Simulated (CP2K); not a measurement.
# UHF/STO-3G run of MgH (SMILES [MgH])

What is the energy change on altering one bond length of MgH at UHF/STO-3G? 

The calculation is run with CP2K 2026.2.

2 further runs of the same task are left out: 2 set aside as unsound or not needed.

**1. The structure to begin with**

The species is MgH (2 atoms), meant as a doublet with charge 0. SMILES: `[MgH]`. The shape is that of a PBE0-D4/def2-TZVP optimisation.

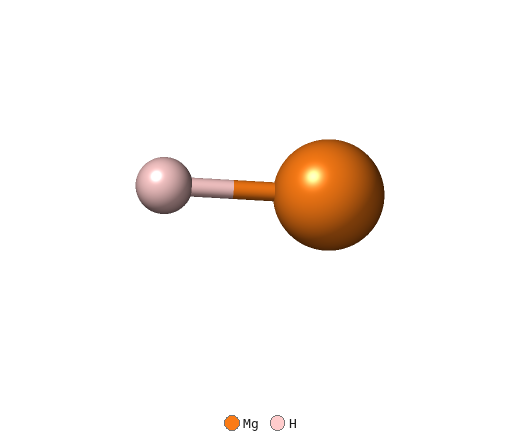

Viewed from a chosen angle; magnesium orange, hydrogen pink.

**2. A single-point energy at UHF/STO-3G**

molecule.xyz

```xyz
2

Mg    -0.742670     0.243830    -0.385720
H      0.742670    -0.243830     0.385720
```

run.inp

```
&GLOBAL
   PROJECT_NAME run
   RUN_TYPE ENERGY
   PRINT_LEVEL MEDIUM
&END

&FORCE_EVAL
   METHOD Quickstep
   &DFT
      BASIS_SET_FILE_NAME ./sto_3g.basis
      POTENTIAL_FILE_NAME POTENTIAL
      CHARGE 0
      MULTIPLICITY 2
      UKS T
      # Quickstep
      &QS
         METHOD GAPW
         EPS_DEFAULT 1.0E-10
      &END
      &MGRID
         CUTOFF 280
         REL_CUTOFF 50
         NGRIDS 4
      &END
      # cluster boundary conditions
      &POISSON
         PERIODIC NONE
         POISSON_SOLVER MULTIPOLE
      &END
      &SCF
         SCF_GUESS ATOMIC
         EPS_SCF 1.0E-06
         MAX_SCF 40
         &OT ON
            MINIMIZER DIIS
            PRECONDITIONER FULL_ALL
         &END
         &OUTER_SCF
            EPS_SCF 1.0E-06
            MAX_SCF 8
         &END
      &END
      &XC
         &XC_FUNCTIONAL NONE
         &END
         # exact exchange
         &HF
            FRACTION 1
            &SCREENING
               EPS_SCHWARZ 1.0E-10
               SCREEN_ON_INITIAL_P F
            &END
            &INTERACTION_POTENTIAL
               POTENTIAL_TYPE COULOMB
            &END
            &MEMORY
               MAX_MEMORY 1050
            &END
         &END
      &END
      # extra output
      &PRINT
         &MOMENTS
            PERIODIC F
            REFERENCE COM
            MAX_MOMENT 1
         &END
         &MO_CUBES
            NLUMO 3
            NHOMO -1
            WRITE_CUBE F
         &END
         &LOWDIN ON
         &END
         &HIRSHFELD OFF
         &END
         &MO_MOLDEN ON
            NDIGITS 8
            NLUMO 3
         &END
      &END
   &END
   &SUBSYS
      # vacuum box
      &CELL
         ABC [angstrom] 10.9 9.9 10.2
         PERIODIC NONE
      &END
      &TOPOLOGY
         COORD_FILE_NAME molecule.xyz
         COORD_FILE_FORMAT XYZ
         &CENTER_COORDINATES
         &END
      &END
      &KIND Mg
         BASIS_SET STO-3G
         POTENTIAL ALL
         LEBEDEV_GRID 194
         RADIAL_GRID 100
      &END
      &KIND H
         BASIS_SET STO-3G
         POTENTIAL ALL
         LEBEDEV_GRID 194
         RADIAL_GRID 100
      &END
   &END
&END
```

Run with:

```console
OMP_NUM_THREADS=1 cp2k.psmp -i run.inp > run.out 2>&1
```

What it wrote:

```text
CP2K| version string:                                       CP2K version 2026.2
[...]
 GLOBAL| Method name                                                        CP2K
[...]
 GLOBAL| Run type                                                         ENERGY
[...]
 DFT| Spin unrestricted (spin-polarized) Kohn-Sham calculation               UKS
 DFT| Multiplicity                                                             2
[...]
 DFT| Charge                                                                   0
[...]
 QS| Method:                                                                GAPW
[...]
 QS| Density cutoff [a.u.]:                                                140.0
[...]
 QS| Relative density cutoff [a.u.]:                                        25.0
[...]
                             - Atoms:                                          2
[...]
                             - Spherical basis functions:                     10
[...]
 Number of electrons:                                                          7
[...]
     1 OT DIIS     0.15E+00    0.4     0.89120231      -181.2838508342 -1.81E+02
[...]
     6 OT DIIS     0.15E+00    0.3     0.00000048      -197.5638476476 -5.73E-11
  *** SCF run converged in     6 steps ***
[...]
  Overlap energy of the core charge distribution:               0.00000000000000
  Self energy of the core charge distribution:               -193.97619377716555
  Core Hamiltonian energy:                                    -18.45438324529572
  Hartree energy:                                              33.19471278435472
  Exchange-correlation energy:                                  0.00000000000000
  Hartree-Fock Exchange energy:                               -16.52654177935270
[...]
                     Mulliken Population Analysis
 #  Atom  Element  Kind  Atomic population (alpha,beta) Net charge  Spin moment
       1     Mg       1         6.157887     5.394881     0.447232     0.763006
       2     H        2         0.842113     0.605119    -0.447232     0.236994
 # Total charge and spin        7.000000     6.000000     0.000000     1.000000
[...]
  Dipole moment [Debye]
    X= -0.2716092E+01 Y=  0.8929737E+00 Z= -0.1411894E+01  Total=      3.1887310
[...]
 HOMO - LUMO gap [eV] :   14.938077
 ENERGY| Total FORCE_EVAL ( QS ) energy [hartree]           -197.563847647552251
[...]
```

Wall time 17 s (1 thread of Arm Neoverse V2, shared host); peak memory 0.6 GiB.

**3. The distorted shape at the same level**

run.inp

```
&global
 project run
 run_type ENERGY
 print_level MEDIUM
&end global

&force_eval
 method QS
 &dft
  basis_set_file_name ./sto_3g.basis
  potential_file_name POTENTIAL
  charge 0
  multiplicity 2
  lsd T
  &qs
   method GAPW
   eps_default 1.0E-10
  &end qs
  &mgrid
   cutoff 280
   rel_cutoff 50
   ngrids 4
  &end mgrid
  &poisson
   periodic NONE
   poisson_solver MULTIPOLE
  &end poisson
  ! self-consistent field
  &scf
   scf_guess ATOMIC
   eps_scf 1.0E-06
   max_scf 50
   &ot ON
    minimizer DIIS
    preconditioner FULL_SINGLE_INVERSE
   &end ot
   &outer_scf
    eps_scf 1.0E-06
    max_scf 8
   &end outer_scf
  &end scf
  &xc
   &xc_functional NONE
   &end xc_functional
   ! exact exchange
   &hf
    fraction 1
    &screening
     eps_schwarz 1.0E-10
     screen_on_initial_p F
    &end screening
    &interaction_potential
     potential_type COULOMB
    &end interaction_potential
    &memory
     max_memory 1050
    &end memory
   &end hf
  &end xc
  ! extra output
  &print
   &moments
    periodic F
    reference COM
    max_moment 1
   &end moments
   &mo_cubes
    nlumo 3
    nhomo -1
    write_cube F
   &end mo_cubes
   &lowdin ON
   &end lowdin
   &hirshfeld OFF
   &end hirshfeld
  &end print
 &end dft
 &subsys
  &cell
   abc [angstrom] 11.1 10 10.3
   periodic NONE
  &end cell
  &coord
   Mg    -0.965455     0.316974    -0.501428
   H      0.742670    -0.243830     0.385720
  &end coord
  &topology
   &center_coordinates
   &end center_coordinates
  &end topology
  &kind Mg
   basis_set STO-3G
   potential ALL
   lebedev_grid 194
   radial_grid 100
  &end kind
  &kind H
   basis_set STO-3G
   potential ALL
   lebedev_grid 194
   radial_grid 100
  &end kind
 &end subsys
&end force_eval
```

Run with:

```console
OMP_NUM_THREADS=1 cp2k.psmp -i run.inp > run.out 2>&1
```

What it wrote:

```text
CP2K| version string:                                       CP2K version 2026.2
[...]
 GLOBAL| Method name                                                        CP2K
[...]
 GLOBAL| Run type                                                         ENERGY
[...]
 DFT| Spin unrestricted (spin-polarized) Kohn-Sham calculation               UKS
 DFT| Multiplicity                                                             2
[...]
 DFT| Charge                                                                   0
[...]
 QS| Method:                                                                GAPW
[...]
 QS| Density cutoff [a.u.]:                                                140.0
[...]
 QS| Relative density cutoff [a.u.]:                                        25.0
[...]
                             - Atoms:                                          2
[...]
                             - Spherical basis functions:                     10
[...]
 Number of electrons:                                                          7
[...]
     1 OT DIIS     0.80E-01    0.4     1.36471745      -180.3577480093 -1.80E+02
[...]
     6 OT DIIS     0.80E-01    0.4     0.00000081      -197.5346210374 -7.28E-12
  *** SCF run converged in     6 steps ***
[...]
  Overlap energy of the core charge distribution:               0.00000000000000
  Self energy of the core charge distribution:               -193.97619377716555
  Core Hamiltonian energy:                                    -18.49303647484385
  Hartree energy:                                              33.21960219627823
  Exchange-correlation energy:                                  0.00000000000000
  Hartree-Fock Exchange energy:                               -16.49458993139553
[...]
                     Mulliken Population Analysis
 #  Atom  Element  Kind  Atomic population (alpha,beta) Net charge  Spin moment
       1     Mg       1         6.091736     5.494276     0.413988     0.597460
       2     H        2         0.908264     0.505724    -0.413988     0.402540
 # Total charge and spin        7.000000     6.000000    -0.000000     1.000000
[...]
  Dipole moment [Debye]
    X= -0.3060548E+01 Y=  0.1006382E+01 Z= -0.1591176E+01  Total=      3.5932712
[...]
 HOMO - LUMO gap [eV] :   12.679880
 ENERGY| Total FORCE_EVAL ( QS ) energy [hartree]           -197.534621037433595
[...]
```

Wall time 60 s (1 thread of Arm Neoverse V2, shared host); peak memory 0.63 GiB.

**4. Summary of results**

Level: UHF/STO-3G.

```
                                                          quantity          value
                                         first shape: total energy  -197.56385 Eh
                                        first shape: dipole moment         3.19 D
                   first shape: HOMO energy (highest over α and β)       -2.12 eV
                    first shape: LUMO energy (lowest over α and β)        9.84 eV
                                                 first shape: ⟨S²⟩          0.763
                                     distorted shape: total energy  -197.53462 Eh
                                    distorted shape: dipole moment         3.59 D
               distorted shape: HOMO energy (highest over α and β)       -2.58 eV
                distorted shape: LUMO energy (lowest over α and β)        9.05 eV
                                             distorted shape: ⟨S²⟩          0.794
energy change with the Mg1–H2 bond stretched from 1.743 to 2.005 Å       0.795 eV
```

What this shows: With the Mg1–H2 bond stretched from 1.743 to 2.005 Å the energy rises by 0.80 eV (76.7 kJ/mol). The first shape isn't relaxed at this level, so the change isn't measured from a minimum. The minimal basis adds a large error of its own.
